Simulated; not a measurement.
**Single-point calculation of Li$_{3}$Si$_{2}$**

The run: single-point calculation of Li$_{3}$Si$_{2}$ (R-3m, 5 atoms in the cell). Method and program: DFT PBE, scalar-relativistic, plane waves, PAW, no spin polarisation.

The structure was made by swapping elements on the sites of another compound; it need not be a known phase. It belongs to a series of runs on one base structure; here: tetradymite type (R-3m, No. 166). Figures and captions count atoms from 1; the log counts them from 0 in places.

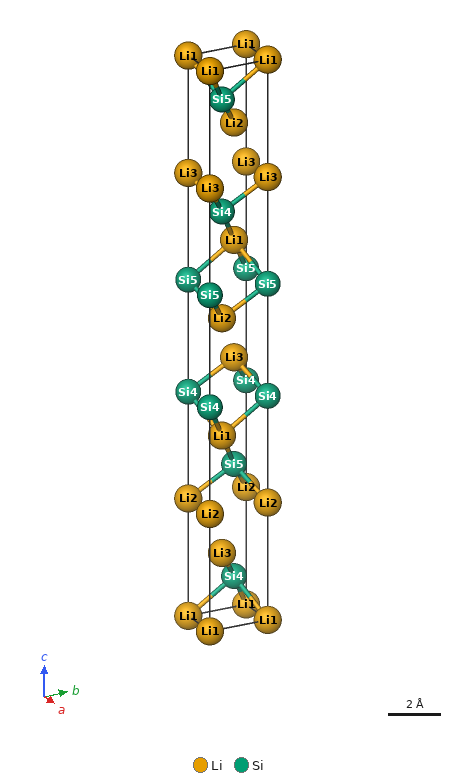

*The structure as given in the input (ball-and-stick view of the cell 3 times as large as that of the calculation, set on its symmetry axes, seen slightly off an axis; atoms are numbered from 1 in the order of the input).*

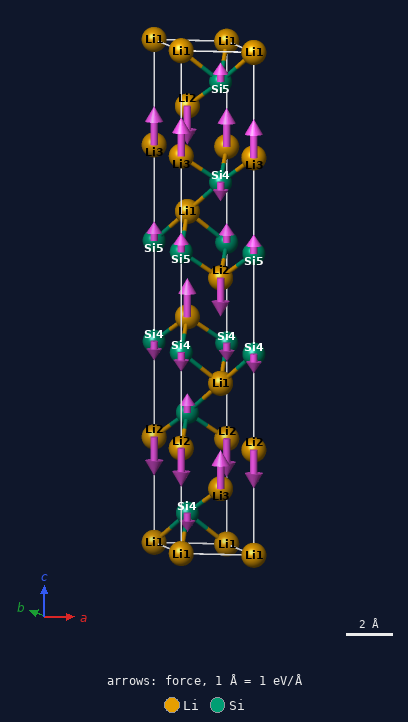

*Forces on the atoms as pink arrows (ball-and-stick view of the cell 3 times as large as that of the calculation, set on its symmetry axes, seen slightly off an axis; atoms are numbered from 1 in the order of the input).*

The largest act on Li2, Li3 (1.73 eV/Å); Si4, Si5 (0.86 eV/Å). The geometry is not a stationary point of this energy.

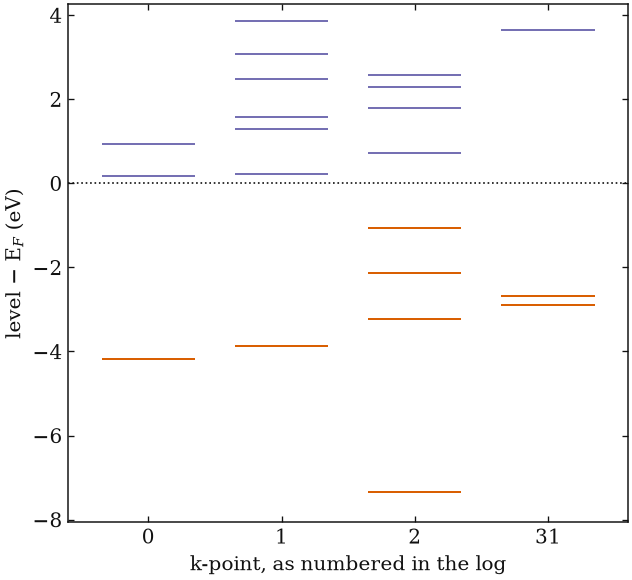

*Kohn–Sham levels near the Fermi level (dotted) at the few k-points that the log prints; levels within 0.02 eV of each other stand side by side.*

The system is metallic on the full mesh.

The input and output of the run follow.

## The input
```yaml
crystal:
  lattice:
    - [1.6104968687, 0.9298208006, 7.4654699199]
    - [-1.6104968687, 0.9298208006, 7.4654699199]
    - [0.0, -1.8596416013, 7.4654699199]
  atoms:
    - { symbol: Li, position: [0.0, 0.0, 0.0] }
    - { symbol: Li, position: [0.2095, 0.2095, 0.2095] }
    - { symbol: Li, position: [0.7905, 0.7905, 0.7905] }
    - { symbol: Si, position: [0.4, 0.4, 0.4] }
    - { symbol: Si, position: [0.6, 0.6, 0.6] }
basis:
  ecutwfc: 420
kpoints:
  mp_grid: { grid: [6, 6, 6] }
hamiltonian:
  xc: pbe
scf:
  occupations: { method: gaussian, width: 0.1 }
  lower_state_search: "off"
output:
  forces: true
  stress: true
  eigenvalues: true
```

Command:
```bash
dft run input.yaml --threads 1 --pin off --max-ram 2560MiB --backend cpu --events-out ev --progress --plain --runs-dir out
```

## What the program printed
```
basis.fft_grid_basis auto: the FFT boxes are laid along the combinations [[1, 0, -1], [0, 1, -1], [0, 0, 1]] of the cell's own vectors, 3.221, 3.221 and 7.694 Å long. The dense box has 24×24×54 points. Along the cell's own vectors, as sized, it would have 54×54×54, 5.06 times as many. Of the 12 symmetry operations that the crystal satisfies within crystal.symmetry.tolerance (time reversal apart; of a slab, those that keep its plane) the dense box along the cell's own vectors carries 12, and the one as laid loses 8 of those. basis.fft_grid_basis: typed keeps the cell's own vectors: state it where this run's energies or levels are differenced outside the engine with another run's, or held beside a run that keeps those vectors.
Engine: dft, aarch64-unknown-linux-gnu
Pseudopotentials: kind: paw
Pseudopotential: Li, paw, valence charge 3, recommended cutoff 420 eV (normal), Li.paw
Pseudopotential: Si, paw, valence charge 4, recommended cutoff 420 eV (normal), Si.paw
Functional definition: PBE
  parameter kappa = 0.804
  parameter beta = 0.06672455060314922
  exchange = pbe_x(kappa = kappa, mu = beta*pi^2/3)
  correlation = pbe_c(beta = beta)
Crystal: 5 atoms, lattice volume = 67.076 Å³
Basis set: ecut = 420 eV, 1333 PW (Γ), FFT grids on a1−a3, a2−a3, a3, exchange–correlation on 48×48×108 points (8 copies of the dense FFT grid, shifted against one another)
Bands: 14, of which v1, the nominal top of the filled ones, is band 9 counted from 1 (8 counted from 0)
Symmetry: 12 space group operations
Space group: R-3m (ITA 166), of the structure as read, at distance tolerance 4.1e-5 Å
k-points: 32 of 216
Non-local potential: Li, projectors of the file, l = 0: 3, l = 1: 2, l = 2: 1
Non-local potential: Si, projectors of the file, l = 0: 2, l = 1: 2, l = 2: 2
PAW form: soft (Blöchl's): semilocal exchange-correlation on the pseudo side does not see the compensation charge
PAW one-centre angular grid: Li, 110 points (default); XC on 64 Gauss nodes
PAW one-centre angular grid: Si, 110 points (default); XC on 64 Gauss nodes
Initial density: superposition of atomic densities (neutral atoms: chi_scale 0, normalization atom), corrected by the library's trained network
Initial wavefunctions: pseudopotential atomic-orbital guess
Functional: x = pbe(κ = 0.804, μ = 0.2195149727645171), c = pbe(β = 0.06672455060314922)
SCF iter   1: F=—  HF=-1882.989503 eV  |F-HF|=—  |Δ(HF+E_count)|=         —  Δρ=2.13e-3  dr2=7.26e-3  ethr=1.77e-3  ⟨swp⟩=5.5  Hψ=2720  notcnv=0
preconditioner: auto → none  [metal: Δε(μ)=0.050 eV  Ē_g=7.430 eV  σ=0.100 eV  W_gap=0.27  n_scr=4 (ndim 8)  ℏωp=15.0 eV  f_vac=0.000  D(μ)=2.63/eV (n_scr^D=30)  sad-step TF]
SCF iter   2: F=—  HF=-1882.988635 eV  |F-HF|=—  |Δ(HF+E_count)|=   8.69e-4  Δρ=1.26e-3  dr2=2.51e-3  ethr=4.27e-5  ⟨swp⟩=1.0  Hψ=704  notcnv=0
SCF iter   3: F=—  HF=-1882.988362 eV  |F-HF|=—  |Δ(HF+E_count)|=   2.73e-4  Δρ=1.06e-4  dr2=7.25e-6  ethr=1.47e-5  ⟨swp⟩=2.0  Hψ=478  notcnv=0
SCF iter   4: F=—  HF=-1882.988381 eV  |F-HF|=—  |Δ(HF+E_count)|=   1.88e-5  Δρ=2.81e-5  dr2=1.22e-6  ethr=4.27e-8  ⟨swp⟩=2.0  Hψ=578  notcnv=0
SCF iter   5: F=—  HF=-1882.988381 eV  |F-HF|=—  |Δ(HF+E_count)|=   1.89e-7  Δρ=1.58e-5  dr2=1.64e-6  ethr=7.16e-9  ⟨swp⟩=2.2  Hψ=528  notcnv=0
SCF iter   6: F=—  HF=-1882.988381 eV  |F-HF|=—  |Δ(HF+E_count)|=   2.47e-7  Δρ=5.76e-6  dr2=1.88e-7  ethr=7.16e-9  ⟨swp⟩=1.5  Hψ=435  notcnv=0
SCF iter   7: F=-1882.988381 eV  HF=-1882.988381 eV  |F-HF|=1.18e-8  |Δ(HF+E_count)|=   3.08e-8  Δρ=1.52e-6  dr2=1.32e-8  ethr=5.88e-10  ⟨swp⟩=6.6  Hψ=1807  notcnv=0
SCF 1 converged in 7 iterations: F = -1882.988381 eV  dr2 = 1.32e-8
  greatest PAW one-centre occupation: 1.000 electrons in one spin orbital (limit 2), on the Li atom at site 0 (counted from 0), in its partial waves of l = 0
SCF converged after 7 iterations
Free energy (F): -1882.988381 eV
Harris-Foulkes:  -1882.988381 eV  (|F-HF|=1.18e-8)
Internal energy: -1882.974980 eV  (E = F + TS)
E sigma→0 (E₀):  -1882.981680 eV
Entropy (-TS):   -0.013401 eV (-2.680 meV/atom)
Fermi energy:    5.761961 eV
--- Per-component energies (eV) ---
  E_band       = -221.288926
  E_kinetic    = 151.009586
  E_local      = -376.366151  (includes V_loc(G=0)·N_el)
  E_nonlocal   = -44.602886
  E_hartree    = 114.158270
  E_xc         = -144.667264
  E_vxc        = -137.582184  (∫ρ·V_xc dr)
  E_paw        = -1087.890830  (= ΣΔE_a)
  E_vpaw       = -42.064418  (= ΣTr[D̂ρ^β])
  E_aug_tail   = 0.000066  (compensation charges beyond the density's cutoff)
  E_ewald      = -494.615771
  E_smearing   = -0.013401  (= −TS)
  E_closure    = 0.000000  (closes the sum)
  Σ components = -1882.988381   (vs F -1882.988381, Δ=0.00e0)
--- Forces (eV/Å), atoms counted from 1 ---
  atom   1  Li     0.00000000    -0.00000000     0.00000000
  atom   2  Li    -0.00000000     0.00000000    -1.72747724
  atom   3  Li     0.00000000    -0.00000000     1.72747724
  atom   4  Si     0.00000000     0.00000000    -0.85769832
  atom   5  Si    -0.00000000    -0.00000000     0.85769832
  max |Σ_I F_I| component: 2.22e-16 eV/Å
--- Stress (GPa, compression-positive) ---
       13.092510      -0.000000      -0.000000
       -0.000000      13.092510      -0.000000
       -0.000000      -0.000000      17.913112
  P = ⅓ Tr σ = 14.6994 GPa (146.994 kbar)
--- Band table (eV; the first three rows and the last of 32) ---
  k-point 0: bands = ["-40.2693", "-40.2297", "-39.5709", "-4.2969", "-3.3148", "1.5858", "5.9307", "6.6904", "10.3362", "10.3362", "10.4707", "10.4707", "13.0920", "13.0920"]
  k-point 1: bands = ["-40.2647", "-40.2299", "-39.5685", "-3.8708", "-2.8657", "1.8941", "5.9953", "7.0472", "7.3503", "8.2410", "8.8450", "9.6141", "12.5039", "13.3773"]
  k-point 2: bands = ["-40.2542", "-40.2316", "-39.5638", "-2.6405", "-1.5861", "2.5259", "3.6280", "4.6933", "6.4736", "7.5644", "8.0423", "8.3506", "10.8634", "11.8010"]
  k-point 31: bands = ["-40.2692", "-40.2297", "-39.5709", "-4.2239", "-3.4566", "2.8719", "3.0866", "9.4211", "10.2312", "10.2312", "10.5967", "10.5967", "12.8534", "12.8534"]
```

## Results in brief

```tsv
quantity	value
outcome	converged
space group (tolerance 0.01 Å)	R-3m (166)
electrons treated	17
free energy	−1882.9884 eV
Fermi energy	5.762 eV
gap on the k-point mesh	none (metallic)
pressure	14.70 GPa
largest force (length of the vector)	1.727 eV/Å
hardware	1 thread of Arm Neoverse V1, 24 GiB of memory available, shared host
wall time	2.1 s
peak memory	0.32 GiB
```

The cell is under a pressure of 14.7 GPa at this level, so it is not at its equilibrium volume.
